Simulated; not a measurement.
# Single-point calculation of K₃Ag

K₃Ag (P6/mmm, 4 atoms in the cell), computed with DFT PBE, scalar-relativistic, plane waves, PAW, no spin polarisation.

The structure was made by swapping elements on the sites of another compound; it need not be a known phase. It belongs to a series of runs on one base structure; here: Li3N type (P6/mmm, No. 191).

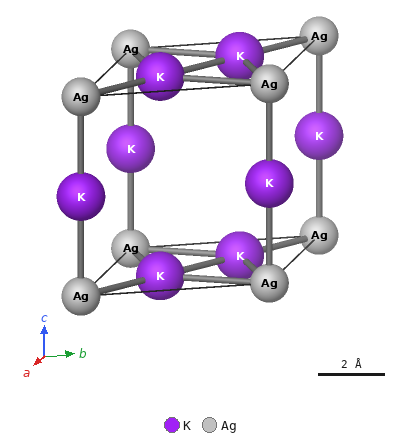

Figure 1. The structure as given in the input (ball-and-stick view of the cell of the calculation, seen slightly off an axis). Near neighbours in the crystal (not all of them lie inside the picture): K has 2 Ag at 3.17 Å; K has 3 Ag at 3.46 Å and 3 K at 3.46 Å; Ag has 8 K at 3.17 to 3.46 Å.

### Input file
```yaml
crystal:
  lattice:
    - [6.0010007171, 0.0, 0.0]
    - [-3.0005003585, 5.1970190692, 0.0]
    - [0.0, 0.0, 6.3334335266]
  atoms:
    - { symbol: K, position: [0.0, 0.0, 0.5] }
    - { symbol: K, position: [0.3333333333, 0.6666666667, 0.0] }
    - { symbol: K, position: [0.6666666667, 0.3333333333, 0.0] }
    - { symbol: Ag, position: [0.0, 0.0, 0.0] }
basis:
  ecutwfc: 420
kpoints:
  mp_grid: { grid: [6, 6, 4] }
hamiltonian:
  xc: pbe
scf:
  occupations: { method: gaussian, width: 0.1 }
  lower_state_search: "off"
output:
  forces: true
  stress: true
  eigenvalues: true
```

Machine: 1 thread of AMD EPYC (Zen 3), 192 GiB of memory available, shared host.

Launched with:
```bash
dft run input.yaml --threads 1 --pin off --max-ram 2560MiB --backend cpu --events-out ev --progress --plain --runs-dir out
```

### Output
```
Engine: dft, x86_64-unknown-linux-gnu
Pseudopotentials: kind: paw
Pseudopotential: K, paw, valence charge 9, recommended cutoff 420 eV (normal), K.paw
Pseudopotential: Ag, paw, valence charge 19, recommended cutoff 420 eV (normal), Ag.paw
Functional definition: PBE
  parameter kappa = 0.804
  parameter beta = 0.06672455060314922
  exchange = pbe_x(kappa = kappa, mu = beta*pi^2/3)
  correlation = pbe_c(beta = beta)
Crystal: 4 atoms, lattice volume = 197.523 Å³
Basis set: ecut = 420 eV, 3843 PW (Γ), exchange–correlation on 90×90×90 points (8 copies of the dense FFT grid, shifted against one another)
Bands: 28, of which v1, the nominal top of the filled ones, is band 23 counted from 1 (22 counted from 0)
Symmetry: 24 space group operations
Space group: P6/mmm (ITA 191), of the structure as read, at distance tolerance 5.8e-5 Å
k-points: 21 of 144
Non-local potential: K, projectors of the file, l = 0: 3, l = 1: 2, l = 2: 2
Non-local potential: Ag, projectors of the file, l = 0: 3, l = 1: 2, l = 2: 2, l = 3: 1
PAW form: soft (Blöchl's): semilocal exchange-correlation on the pseudo side does not see the compensation charge
PAW one-centre angular grid: K, 110 points (default); XC on 64 Gauss nodes
PAW one-centre angular grid: Ag, 590 points (default); XC on 64 Gauss nodes
Initial density: superposition of atomic densities (neutral atoms: chi_scale 0, normalization atom), corrected by the library's trained network
Initial wavefunctions: pseudopotential atomic-orbital guess
Functional: x = pbe(κ = 0.804, μ = 0.2195149727645171), c = pbe(β = 0.06672455060314922)
SCF iter   1: F=—  HF=-12203.328862 eV  |F-HF|=—  |Δ(HF+E_count)|=         —  Δρ=1.63e-3  dr2=8.18e-3  ethr=1.77e-3  ⟨swp⟩=6.6  Hψ=2514  notcnv=0
preconditioner: auto → LDOS  [metal: Δε(μ)=0.035 eV  Ē_g=11.864 eV  σ=0.100 eV  W_gap=0.20  n_scr=28 (ndim 8)  ℏωp=14.9 eV  f_vac=0.088  D(μ)=2.84/eV (n_scr^D=20)  β→1.0]
SCF iter   2: F=—  HF=-12203.332885 eV  |F-HF|=—  |Δ(HF+E_count)|=   4.02e-3  Δρ=2.95e-3  dr2=1.66e-2  ethr=1.78e-5  ⟨swp⟩=2.0  Hψ=1245  notcnv=0
SCF iter   3: F=—  HF=-12203.329068 eV  |F-HF|=—  |Δ(HF+E_count)|=   3.82e-3  Δρ=7.95e-4  dr2=1.32e-3  ethr=1.78e-5  ⟨swp⟩=2.0  Hψ=1055  notcnv=0  defer=2
SCF iter   4: F=—  HF=-12203.328788 eV  |F-HF|=—  |Δ(HF+E_count)|=   2.80e-4  Δρ=1.16e-4  dr2=5.61e-5  ethr=2.86e-6  ⟨swp⟩=2.0  Hψ=776  notcnv=0  defer=1
SCF iter   5: F=—  HF=-12203.328838 eV  |F-HF|=—  |Δ(HF+E_count)|=   4.95e-5  Δρ=3.64e-5  dr2=3.19e-6  ethr=1.22e-7  ⟨swp⟩=2.0  Hψ=786  notcnv=0  defer=1
SCF iter   6: F=—  HF=-12203.328838 eV  |F-HF|=—  |Δ(HF+E_count)|=   5.19e-8  Δρ=7.28e-6  dr2=2.25e-7  ethr=6.93e-9  ⟨swp⟩=2.0  Hψ=935  notcnv=0  defer=1
SCF iter   7: F=-12203.328838 eV  HF=-12203.328838 eV  |F-HF|=4.90e-9  |Δ(HF+E_count)|=   5.78e-8  Δρ=2.36e-6  dr2=1.69e-8  ethr=2.17e-10  ⟨swp⟩=7.3  Hψ=2364  notcnv=0
SCF 1 converged in 7 iterations: F = -12203.328838 eV  dr2 = 1.69e-8
  greatest PAW one-centre occupation: 1.000 electrons in one spin orbital (limit 2), on the Ag atom at site 3 (counted from 0), in its partial waves of l = 0
SCF converged after 7 iterations
Free energy (F): -12203.328838 eV
Harris-Foulkes:  -12203.328838 eV  (|F-HF|=4.90e-9)
Internal energy: -12203.314681 eV  (E = F + TS)
E sigma→0 (E₀):  -12203.321759 eV
Entropy (-TS):   -0.014157 eV (-3.539 meV/atom)
Fermi energy:    3.656774 eV
--- Per-component energies (eV) ---
  E_band       = -864.934426
  E_kinetic    = 1289.910754
  E_local      = -6818.253369  (includes V_loc(G=0)·N_el)
  E_nonlocal   = 118.491438
  E_hartree    = 2885.973852
  E_xc         = -588.265717
  E_vxc        = -726.658166  (∫ρ·V_xc dr)
  E_paw        = -6248.427858  (= ΣΔE_a)
  E_vpaw       = -500.377833  (= ΣTr[D̂ρ^β])
  E_aug_tail   = 0.000301  (compensation charges beyond the density's cutoff)
  E_ewald      = -2842.744082
  E_smearing   = -0.014157  (= −TS)
  E_closure    = -0.000000  (closes the sum)
  Σ components = -12203.328838   (vs F -12203.328838, Δ=0.00e0)
--- Forces (eV/Å), atoms counted from 1 ---
  atom   1  K      0.00000000    -0.00000000     0.00000000
  atom   2  K      0.00000000     0.00000000     0.00000000
  atom   3  K     -0.00000000    -0.00000000     0.00000000
  atom   4  Ag    -0.00000000     0.00000000     0.00000000
  max |Σ_I F_I| component: 4.63e-18 eV/Å
--- Stress (GPa, compression-positive) ---
        1.709846      -0.000000       0.000000
       -0.000000       1.709846       0.000000
        0.000000       0.000000       1.252449
  P = ⅓ Tr σ = 1.5574 GPa (15.574 kbar)
--- Band table (eV; the first three rows and the last of 21) ---
  k-point 0: bands = ["-88.3942", "-51.8812", "-51.8685", "-51.8685", "-28.2831", "-28.1995", "-27.8798", "-11.9466", "-11.9466", "-11.7809", "-11.6723", "-11.5943", "-11.5943", "-11.3885", "-11.3885", "-11.3735", "-0.8652", "-0.7757", "-0.7757", "-0.7493", "-0.7493", "0.3852", "3.9521", "4.9805", "5.0718", "5.0718", "6.6467", "6.6467"]
  k-point 1: bands = ["-88.3942", "-51.8812", "-51.8685", "-51.8685", "-28.2831", "-28.1994", "-27.8797", "-11.9466", "-11.9466", "-11.7803", "-11.6727", "-11.5936", "-11.5936", "-11.3894", "-11.3894", "-11.3828", "-0.8259", "-0.7674", "-0.7674", "-0.7488", "-0.7488", "0.5915", "3.3146", "5.0212", "5.0212", "5.4918", "6.4403", "6.4403"]
  k-point 2: bands = ["-88.3942", "-51.8812", "-51.8685", "-51.8685", "-28.2830", "-28.1994", "-27.8795", "-11.9465", "-11.9465", "-11.7797", "-11.6730", "-11.5928", "-11.5928", "-11.3921", "-11.3904", "-11.3904", "-0.7899", "-0.7591", "-0.7591", "-0.7483", "-0.7483", "0.8829", "2.7349", "4.9719", "4.9719", "6.2946", "6.2946", "6.5805"]
  k-point 20: bands = ["-88.3942", "-51.8812", "-51.8686", "-51.8686", "-28.2414", "-28.2414", "-27.8794", "-12.0072", "-11.7722", "-11.7722", "-11.7278", "-11.7278", "-11.5347", "-11.3913", "-11.3913", "-11.3894", "-0.7947", "-0.7947", "-0.7664", "-0.7664", "-0.7469", "1.7183", "3.9404", "3.9806", "3.9806", "4.6767", "4.6767", "7.3682"]
```

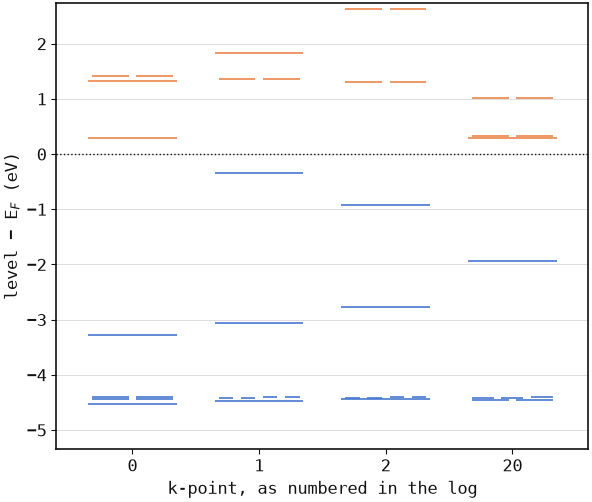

Figure 2. Kohn–Sham levels near the Fermi level (dotted) at the few k-points that the log prints; levels within 0.02 eV of each other stand side by side. The system is metallic on the full mesh.

### Summary

```tsv
quantity	value
outcome	converged
space group (tolerance 0.01 Å)	P6/mmm (191)
electrons treated	46
free energy	−12203.3288 eV
Fermi energy	3.657 eV
gap on the k-point mesh	none (metallic)
pressure	1.56 GPa
largest force (length of the vector)	under 0.001 eV/Å
wall time	10 s
peak memory	0.5 GiB
```
